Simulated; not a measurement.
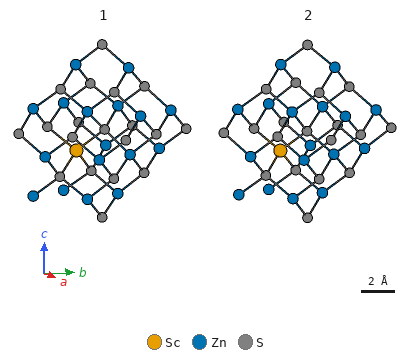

Two geometries of a defect cell of composition Sc$_{2}$Zn$_{30}$S$_{32}$, drawn at one scale. One is the start of a relaxation, the other its converged end. The picture is a ball-and-stick view of the atoms within 5.8 Å of the atom that moves most (axes of the cell of the calculation (origin shifted)), seen slightly off an axis.

These are results of DFT, PBEsol, PAW, plane waves, not measurements. Set-up: plane-wave cutoff 420 eV; k-point mesh 1 × 1 × 1; mesh shifted by (0.25, 0.25, 0.25); no spin polarisation; atoms relaxed in a fixed cell; force threshold 0.03 eV/Å; at most 80 steps.

**Which one is relaxed?**

Structure 1 is the relaxed one. The atoms of the start lie slightly off their symmetric places, so part of the fall in energy undoes that. The energy falls by 1.271 eV per cell of the calculation in 4 geometry steps. Largest force component: 1.5 eV/Å at the start, 0.0061 eV/Å at the end. The atom that moves furthest is an S atom (0.22 Å along [1 1 1]). Largest moves by element: S 0.22 Å, Zn 0.10 Å, Sc 0.09 Å. The cell stays as it was. Among the contacts that change: S–Sc 2.270 → 2.453 Å, S–Sc 2.287 → 2.442 Å, S–Sc 2.311 → 2.456 Å, S–Sc 2.340 → 2.451 Å. Bond angles that change, for instance: S–Zn–S 110.6° → 104.7°, Sc–S–Zn 110.3° → 105.4°, Sc–S–Zn 110.4° → 105.7°. Cost: 11 s on 1 × NVIDIA H100 80GB HBM3 with 4 threads of AMD EPYC 7R13 Processor, peak memory 1.4 GiB.
